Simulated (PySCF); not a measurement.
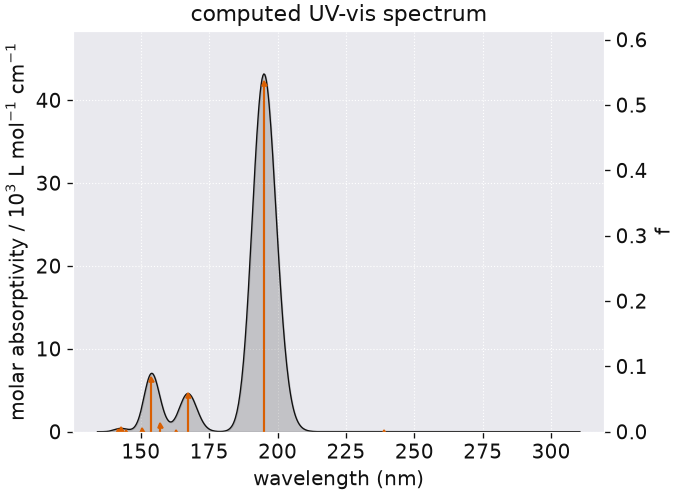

Computed absorption of C₄H₆O₂ (trans-2-butenoic acid), SMILES C/C=C/C(=O)O. Vertical TDDFT excitations, ωB97X-D/def2-SVPD, PySCF 2.14.0, at a PBE0-D3(BJ)/def2-SVP geometry (no frequency check), gas phase. The lowest 10 singlet states are shown; each is broadened by a Gaussian of 1/e half-width 0.20 eV. Sticks give oscillator strengths (right axis).

**Which of the computed transitions is the brightest, and what character does the calculation give it?**

S2 at 6.36 eV (195 nm), f = 0.533, mainly HOMO → LUMO (95 %).

**Where is the maximum of the broadened curve, and how high is it?**

At about 6.4 eV (195 nm), with ε near 43000 L mol⁻¹ cm⁻¹.

**List the transitions behind the spectrum.**

```csv
state,E (eV),λ (nm),f,main character
S1,5.19,239,0.000,HOMO−1 → LUMO (93 %)
S2,6.36,195,0.533,HOMO → LUMO (95 %)
S3,7.41,167,0.057,HOMO−2 → LUMO (83 %)
S4,7.61,163,0.000,HOMO−3 → LUMO (90 %)
S5,7.89,157,0.010,HOMO → LUMO+1 (75 %)
S6,8.06,154,0.081,HOMO−1 → LUMO+1 (71 %)
S7,8.25,150,0.003,HOMO−4 → LUMO (74 %)
S8,8.58,145,0.000,HOMO → LUMO+2 (49 %)
S9,8.68,143,0.005,HOMO → LUMO+3 (45 %)
S10,8.74,142,0.000,HOMO−1 → LUMO+5 (59 %)
```

Caveats: one conformer of a flexible molecule; core orbitals are frozen in the response.

The TDDFT wB97X-D/def2-SVPD run behind this (12 atoms in its input) took 96 s (wall time) on one thread of Intel Xeon Platinum 8488C, with a peak memory of 0.79 GiB. The host was shared with other jobs, which can slow a run.
